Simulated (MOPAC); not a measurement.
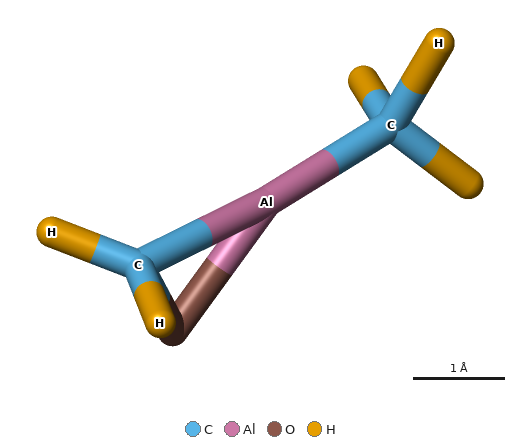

**Figure 1.** The input geometry (stick view, seen at a tilt). Sticks mark near contacts. Bond lengths as drawn: Al–C 1.87 to 1.91 Å, Al–O 1.76 Å, C–H 1.01 to 1.19 Å and C–O 1.48 Å.

## Molecular dynamics of C$_{2}$H$_{5}$AlO

System: C$_{2}$H$_{5}$AlO.
Method: PM6-D3H4, closed shell, dispersion D3H4, COSMO solvent ethanol (MOPAC 23.2.5).

The atoms were displaced at random from an optimised geometry.

The input (input.mop)
```
pm6-d3h4 scfcrt=1d-7 eps=24.9 t-priority=0.5 cycles=49 drc=100 aux(precision=9) threads=1
C2H5AlO md
[CH3][Al]1[CH2][O]1
C     -0.634767 1     1.259232 1    -1.073103 1
Al     0.046144 1    -0.065995 1     0.050556 1
C      0.653225 1    -1.330403 1     1.348186 1
O      0.794653 1    -1.654143 1    -0.088756 1
H      0.002786 1     1.575751 1    -1.951822 1
H     -0.923513 1     2.279966 1    -0.523260 1
H     -1.550344 1     1.019553 1    -1.559879 1
H      0.062439 1    -1.940521 1     1.903769 1
H      1.683770 1    -1.198488 1     1.832452 1
```

Run on 1 thread of Arm Neoverse N1, 54 GiB of memory available, shared host.

Launch command:
```bash
mopac input.mop
```

What the program printed
```
MOPAC v23.2.5
PM6-D3H4 CALCULATION RESULTS

 *  PM6-D3H4   - CORRECT DISPERSION AND HYDROGEN BOND TERMS USING THE D3H4 METHOD
 *  EPS=24.9   - USE COSMO IMPLICIT SOLVATION MODEL
 *  DRC=       - HALF-LIFE FOR KINETIC ENERGY LOSS =   100.00 *10**(-15) SECONDS
 *  THREADS=1  - MULTI-THREADING NOT USED
 *  CYCLES=    - DO A MAXIMUM OF 49 STEPS
 *  SCFCRT     - DEFAULT SCF CRITERION REPLACED BY   0.100E-06
 *  AUX        - OUTPUT AUXILIARY INFORMATION
 *  T-PRIOR    - TIME TAKES PRIORITY IN DRC
pm6-d3h4 scfcrt=1d-7 eps=24.9 t-priority=0.5 cycles=49 drc=100 aux(precision=9) threads=1
 C2H5AlO md
 [CH3][Al]1[CH2][O]1
   ATOM   CHEMICAL          X               Y               Z
  NUMBER   SYMBOL      (ANGSTROMS)     (ANGSTROMS)     (ANGSTROMS)

     1       C         -0.63476700  *   1.25923200  *  -1.07310300  *
     2      Al          0.04614400  *  -0.06599500  *   0.05055600  *
     3       C          0.65322500  *  -1.33040300  *   1.34818600  *
     4       O          0.79465300  *  -1.65414300  *  -0.08875600  *
     5       H          0.00278600  *   1.57575100  *  -1.95182200  *
     6       H         -0.92351300  *   2.27996600  *  -0.52326000  *
     7       H         -1.55034400  *   1.01955300  *  -1.55987900  *
     8       H          0.06243900  *  -1.94052100  *   1.90376900  *
     9       H          1.68377000  *  -1.19848800  *   1.83245200  *

          CARTESIAN COORDINATES

    NO.       ATOM           X           Y           Z

     1         C         -0.6348      1.2592     -1.0731
     2        Al          0.0461     -0.0660      0.0506
     3         C          0.6532     -1.3304      1.3482
     4         O          0.7947     -1.6541     -0.0888
     5         H          0.0028      1.5758     -1.9518
     6         H         -0.9235      2.2800     -0.5233
     7         H         -1.5503      1.0196     -1.5599
     8         H          0.0624     -1.9405      1.9038
     9         H          1.6838     -1.1985      1.8325

           Empirical Formula: C2 H5 O Al  =     9 atoms

      MOLECULAR POINT GROUP   :   C1

      RHF CALCULATION, NO. OF DOUBLY OCCUPIED LEVELS = 11

           DAMPING FACTOR FOR KINETIC ENERGY =  100.000000
  SCF CRITERION =    0.1000E-06

 TIME PRIORITY, INTERVAL = 0.50 FEMTOSECONDS

 FEMTOSECONDS  POINT  POTENTIAL + KINETIC  =   TOTAL     ERROR    REF%   MOVEMENT
     0.000       1   -11.85153    0.00000   -11.85153   0.00000     1   %  0.0000
     0.500       5   -12.23446    0.38422   -11.85024   0.00190     2   %  0.0098
     1.000       5   -13.32350    1.46633   -11.85716  -0.00168     3   %  0.0387
     1.500      12   -14.85638    2.99027   -11.86611  -0.00195     4   %  0.0852
     2.000      14   -16.58434    4.70363   -11.88071  -0.00208     5   %  0.1470
     2.500      17   -18.16406    6.26127   -11.90279  -0.00393     6   %  0.2211
     3.000      19   -19.33834    7.42392   -11.91442   0.00908     7   %  0.3040
     3.500      22   -19.97004    8.01116   -11.95889  -0.00809     8   %  0.3917
     4.000      24   -20.04536    8.06772   -11.97764   0.00120     9   %  0.4804
     4.500      27   -19.65699    7.65014   -12.00686  -0.00097    10   %  0.5667
     5.000      29   -19.04691    7.01176   -12.03516  -0.00432    11   %  0.6471
     5.500      31   -18.44993    6.39622   -12.05371  -0.00018    12   %  0.7192
     6.000      33   -18.09490    6.01732   -12.07757  -0.00295    13   %  0.7815
     6.500      35   -18.13163    6.03515   -12.09647  -0.00100    14   %  0.8331
     7.000      36   -18.56020    6.44290   -12.11731   0.00021    15   %  0.8745
     7.500      38   -19.26070    7.12644   -12.13426   0.00759    16   %  0.9071
     8.000      40   -20.01085    7.84257   -12.16827   0.00023    17   %  0.9334
     8.500      42   -20.54256    8.34997   -12.19259   0.00449    18   %  0.9559
     9.000      44   -20.62733    8.42320   -12.20413   0.02221    19   %  0.9777
     9.500      47   -20.21092    7.95003   -12.26088  -0.00634    20   %  1.0011
    10.000      50   -19.19676    6.92322   -12.27353   0.00627    21   %  1.0269
    10.500      52   -17.75636    5.45510   -12.30125  -0.00091    22   %  1.0546
    11.000      55   -16.13871    3.81951   -12.31920  -0.00401    23   %  1.0820
    11.500      57   -14.63990    2.32699   -12.31291   0.01162    24   %  1.1067
    12.000      59   -13.55295    1.22644   -12.32650   0.00307    25   %  1.1260
    12.500      60   -13.12414    0.79089   -12.33325  -0.00078    26   %  1.1382
    13.000      62   -13.43747    1.10159   -12.33588   0.00006    27   %  1.1427
    13.500      63   -14.37017    2.02688   -12.34328  -0.00088    28   %  1.1401
    14.000      65   -15.71294    3.37128   -12.34165   0.01170    29   %  1.1320
    14.500      67   -17.21081    4.83300   -12.37780  -0.00910    30   %  1.1202
    15.000      69   -18.48131    6.07992   -12.40139  -0.01279    31   %  1.1069
    15.500      72   -19.36541    6.95627   -12.40914   0.00275    32   %  1.0933
    16.000      75   -19.77400    7.33239   -12.44162  -0.00461    33   %  1.0802
    16.500      77   -19.62160    7.17303   -12.44858   0.01358    34   %  1.0667
    17.000      80   -19.13339    6.64089   -12.49250  -0.00672    35   %  1.0516
    17.500      82   -18.55990    6.04905   -12.51084  -0.00355    36   %  1.0326
    18.000      84   -18.13279    5.59813   -12.53467  -0.00763    37   %  1.0077
    18.500      86   -18.00227    5.45737   -12.54490   0.00111    38   %  0.9750
    19.000      87   -18.24729    5.68268   -12.56461   0.00090    39   %  0.9338
    19.500      89   -18.83657    6.24417   -12.59241  -0.00559    40   %  0.8842
    20.000      90   -19.53735    6.95321   -12.58414   0.02629    41   %  0.8274
    20.500      93   -20.19802    7.56458   -12.63344   0.00273    42   %  0.7660
    21.000      95   -20.60649    7.95097   -12.65552   0.00793    43   %  0.7034
    21.500      97   -20.56885    7.90627   -12.66258   0.02844    44   %  0.6442
    22.000     100   -20.06458    7.35268   -12.71190   0.00530    45   %  0.5926
    22.500     102   -19.13073    6.39065   -12.74009   0.00035    46   %  0.5506
    23.000     105   -17.85860    5.10092   -12.75767   0.00176    47   %  0.5171
    23.500     107   -16.48498    3.70863   -12.77634  -0.00282    48   %  0.4916
    24.000     109   -15.26104    2.47836   -12.78268   0.00038    49   %  0.4752

 *                    *
 * JOB ENDED NORMALLY *
 *                    *

 TOTAL JOB TIME:             0.76 SECONDS

 == MOPAC DONE ==
```

Trajectory as extended XYZ (Å, eV, eV/Å), 20 of the 49 frames kept, from step=0 to step=48
```
9
Properties=species:S:1:pos:R:3 step=0 time_fs=0.0 energy=-0.51393
C    -0.6348    1.2592   -1.0731
Al    0.0461   -0.0660    0.0506
C     0.6532   -1.3304    1.3482
O     0.7947   -1.6541   -0.0888
H     0.0028    1.5758   -1.9518
H    -0.9235    2.2800   -0.5233
H    -1.5503    1.0196   -1.5599
H     0.0624   -1.9405    1.9038
H     1.6838   -1.1985    1.8325
9
Properties=species:S:1:pos:R:3 step=3 time_fs=1.5 energy=-0.64423
C    -0.6353    1.2639   -1.0734
Al    0.0460   -0.0655    0.0504
C     0.6564   -1.3290    1.3498
O     0.7951   -1.6555   -0.0898
H     0.0125    1.5684   -1.9416
H    -0.9109    2.2560   -0.5260
H    -1.5708    1.0020   -1.5637
H     0.0401   -1.9578    1.9147
H     1.6696   -1.1959    1.8236
9
Properties=species:S:1:pos:R:3 step=5 time_fs=2.5 energy=-0.78767
C    -0.6363    1.2697   -1.0740
Al    0.0457   -0.0648    0.0501
C     0.6603   -1.3274    1.3522
O     0.7958   -1.6574   -0.0912
H     0.0255    1.5583   -1.9286
H    -0.8951    2.2270   -0.5280
H    -1.5941    0.9795   -1.5669
H     0.0138   -1.9772    1.9258
H     1.6528   -1.1923    1.8132
9
Properties=species:S:1:pos:R:3 step=8 time_fs=4.0 energy=-0.86925
C    -0.6388    1.2794   -1.0757
Al    0.0452   -0.0637    0.0496
C     0.6660   -1.3252    1.3569
O     0.7969   -1.6608   -0.0938
H     0.0495    1.5398   -1.9072
H    -0.8699    2.1847   -0.5263
H    -1.6251    0.9418   -1.5678
H    -0.0244   -2.0022    1.9364
H     1.6291   -1.1853    1.7989
9
Properties=species:S:1:pos:R:3 step=10 time_fs=5.0 energy=-0.82595
C    -0.6421    1.2879   -1.0784
Al    0.0447   -0.0626    0.0491
C     0.6702   -1.3238    1.3621
O     0.7981   -1.6645   -0.0964
H     0.0748    1.5203   -1.8883
H    -0.8489    2.1561   -0.5167
H    -1.6431    0.9074   -1.5627
H    -0.0519   -2.0158    1.9363
H     1.6145   -1.1774    1.7907
9
Properties=species:S:1:pos:R:3 step=13 time_fs=6.5 energy=-0.78626
C    -0.6497    1.2992   -1.0848
Al    0.0437   -0.0609    0.0481
C     0.6735   -1.3233    1.3715
O     0.8001   -1.6713   -0.1010
H     0.1192    1.4858   -1.8619
H    -0.8242    2.1428   -0.4806
H    -1.6431    0.8595   -1.5411
H    -0.0740   -2.0135    1.9136
H     1.6131   -1.1616    1.7926
9
Properties=species:S:1:pos:R:3 step=15 time_fs=7.5 energy=-0.83522
C    -0.6544    1.3034   -1.0889
Al    0.0431   -0.0602    0.0475
C     0.6734   -1.3238    1.3765
O     0.8012   -1.6750   -0.1034
H     0.1416    1.4679   -1.8509
H    -0.8167    2.1521   -0.4541
H    -1.6290    0.8413   -1.5245
H    -0.0739   -2.0009    1.8925
H     1.6231   -1.1525    1.8012
9
Properties=species:S:1:pos:R:3 step=18 time_fs=9.0 energy=-0.89449
C    -0.6610    1.3076   -1.0945
Al    0.0424   -0.0595    0.0468
C     0.6720   -1.3247    1.3829
O     0.8027   -1.6801   -0.1064
H     0.1684    1.4451   -1.8381
H    -0.8111    2.1758   -0.4157
H    -1.5983    0.8250   -1.4989
H    -0.0646   -1.9754    1.8581
H     1.6434   -1.1402    1.8189
9
Properties=species:S:1:pos:R:3 step=20 time_fs=10.0 energy=-0.83245
C    -0.6666    1.3104   -1.0988
Al    0.0419   -0.0591    0.0462
C     0.6702   -1.3253    1.3878
O     0.8040   -1.6846   -0.1089
H     0.1863    1.4279   -1.8277
H    -0.8093    2.2001   -0.3865
H    -1.5665    0.8182   -1.4767
H    -0.0527   -1.9501    1.8274
H     1.6620   -1.1304    1.8373
9
Properties=species:S:1:pos:R:3 step=23 time_fs=11.5 energy=-0.63485
C    -0.6723    1.3140   -1.1019
Al    0.0414   -0.0592    0.0454
C     0.6690   -1.3243    1.3924
O     0.8058   -1.6906   -0.1117
H     0.1979    1.4120   -1.8143
H    -0.8098    2.2239   -0.3675
H    -1.5326    0.8176   -1.4561
H    -0.0447   -1.9250    1.7979
H     1.6757   -1.1215    1.8608
9
Properties=species:S:1:pos:R:3 step=25 time_fs=12.5 energy=-0.56912
C    -0.6736    1.3161   -1.1014
Al    0.0413   -0.0595    0.0450
C     0.6697   -1.3224    1.3935
O     0.8068   -1.6933   -0.1127
H     0.1967    1.4092   -1.8084
H    -0.8108    2.2270   -0.3723
H    -1.5281    0.8196   -1.4543
H    -0.0501   -1.9222    1.7937
H     1.6727   -1.1202    1.8694
9
Properties=species:S:1:pos:R:3 step=28 time_fs=14.0 energy=-0.68138
C    -0.6727    1.3198   -1.0970
Al    0.0415   -0.0607    0.0447
C     0.6729   -1.3172    1.3927
O     0.8082   -1.6971   -0.1135
H     0.1849    1.4144   -1.8029
H    -0.8138    2.2169   -0.4030
H    -1.5458    0.8247   -1.4674
H    -0.0741   -1.9344    1.8056
H     1.6509   -1.1237    1.8761
9
Properties=species:S:1:pos:R:3 step=30 time_fs=15.0 energy=-0.80143
C    -0.6709    1.3216   -1.0932
Al    0.0418   -0.0616    0.0445
C     0.6751   -1.3137    1.3911
O     0.8089   -1.6986   -0.1135
H     0.1750    1.4220   -1.8032
H    -0.8166    2.2069   -0.4277
H    -1.5651    0.8291   -1.4812
H    -0.0906   -1.9459    1.8187
H     1.6334   -1.1279    1.8766
9
Properties=species:S:1:pos:R:3 step=33 time_fs=16.5 energy=-0.85087
C    -0.6663    1.3233   -1.0840
Al    0.0426   -0.0639    0.0444
C     0.6785   -1.3069    1.3863
O     0.8102   -1.7005   -0.1123
H     0.1525    1.4445   -1.8125
H    -0.8260    2.1901   -0.4807
H    -1.6084    0.8447   -1.5141
H    -0.1177   -1.9672    1.8483
H     1.5980   -1.1390    1.8758
9
Properties=species:S:1:pos:R:3 step=35 time_fs=17.5 energy=-0.80483
C    -0.6623    1.3223   -1.0763
Al    0.0434   -0.0660    0.0443
C     0.6793   -1.3021    1.3811
O     0.8110   -1.7013   -0.1105
H     0.1337    1.4670   -1.8281
H    -0.8389    2.1893   -0.5175
H    -1.6361    0.8657   -1.5395
H    -0.1264   -1.9753    1.8684
H     1.5775   -1.1486    1.8777
9
Properties=species:S:1:pos:R:3 step=38 time_fs=19.0 energy=-0.79128
C    -0.6581    1.3174   -1.0676
Al    0.0444   -0.0691    0.0440
C     0.6765   -1.2976    1.3735
O     0.8119   -1.7014   -0.1072
H     0.1096    1.4983   -1.8561
H    -0.8634    2.2125   -0.5486
H    -1.6506    0.9041   -1.5634
H    -0.1157   -1.9679    1.8828
H     1.5699   -1.1599    1.8873
9
Properties=species:S:1:pos:R:3 step=40 time_fs=20.0 energy=-0.84722
C    -0.6562    1.3131   -1.0634
Al    0.0450   -0.0709    0.0437
C     0.6731   -1.2960    1.3689
O     0.8124   -1.7011   -0.1048
H     0.0954    1.5158   -1.8738
H    -0.8804    2.2364   -0.5575
H    -1.6460    0.9307   -1.5708
H    -0.0992   -1.9549    1.8845
H     1.5757   -1.1653    1.8961
9
Properties=species:S:1:pos:R:3 step=43 time_fs=21.5 energy=-0.89195
C    -0.6542    1.3052   -1.0583
Al    0.0458   -0.0738    0.0429
C     0.6657   -1.2945    1.3614
O     0.8131   -1.7001   -0.1003
H     0.0712    1.5415   -1.8997
H    -0.9086    2.2810   -0.5614
H    -1.6208    0.9767   -1.5725
H    -0.0628   -1.9246    1.8796
H     1.5958   -1.1721    1.9112
9
Properties=species:S:1:pos:R:3 step=45 time_fs=22.5 energy=-0.82959
C    -0.6535    1.3002   -1.0559
Al    0.0464   -0.0756    0.0420
C     0.6603   -1.2941    1.3567
O     0.8136   -1.6993   -0.0969
H     0.0538    1.5559   -1.9121
H    -0.9248    2.3068   -0.5591
H    -1.5959    1.0064   -1.5675
H    -0.0373   -1.9025    1.8742
H     1.6124   -1.1753    1.9181
9
Properties=species:S:1:pos:R:3 step=48 time_fs=24.0 energy=-0.66178
C    -0.6527    1.2951   -1.0530
Al    0.0470   -0.0780    0.0396
C     0.6530   -1.2935    1.3500
O     0.8147   -1.6977   -0.0906
H     0.0260    1.5724   -1.9178
H    -0.9383    2.3231   -0.5503
H    -1.5592    1.0432   -1.5548
H    -0.0113   -1.8778    1.8737
H     1.6335   -1.1771    1.9136
```

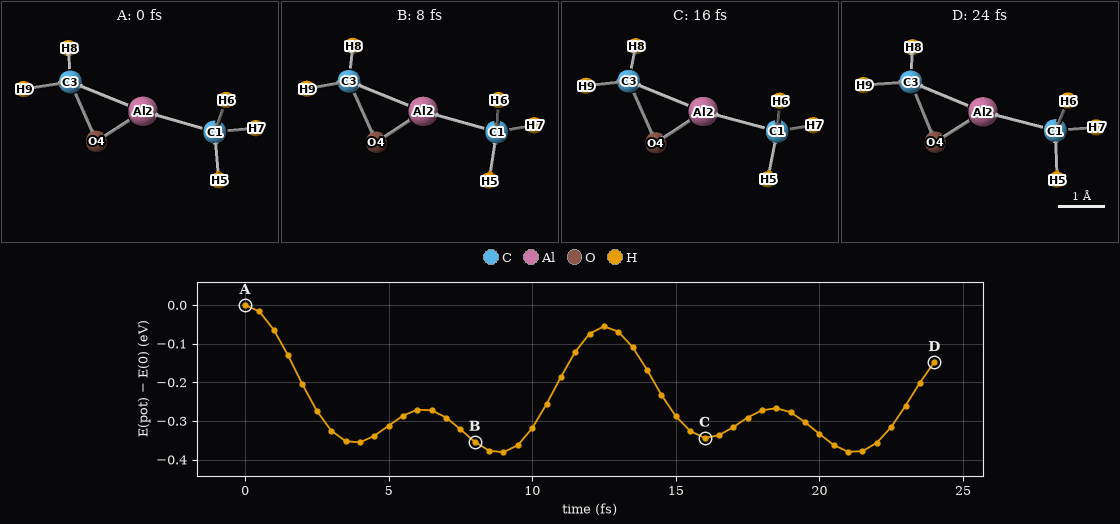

**Figure 2.** Frames of the molecular dynamics (ball-and-stick, seen at a tilt) above the curves, on which the letters mark them. The trajectory kept here has 49 frames over 24 fs. The potential energy ends 0.148 eV below its first value. After an unweighted best fit of the last frame on the first, the root-mean-square displacement is 0.05 Å.

Results in brief

| quantity | value |
| --- | --- |
| outcome | finished |
| trajectory | 49 frames kept, 24 fs |
| basis functions (step not recorded) | 26 |
| wall time | 0.79 s |
| peak memory | 0.12 GiB |

Remarks

Settings chosen away from the usual ones: scfcrt. MOPAC's energies along a path are heats of formation. So short a trajectory is not equilibrated.
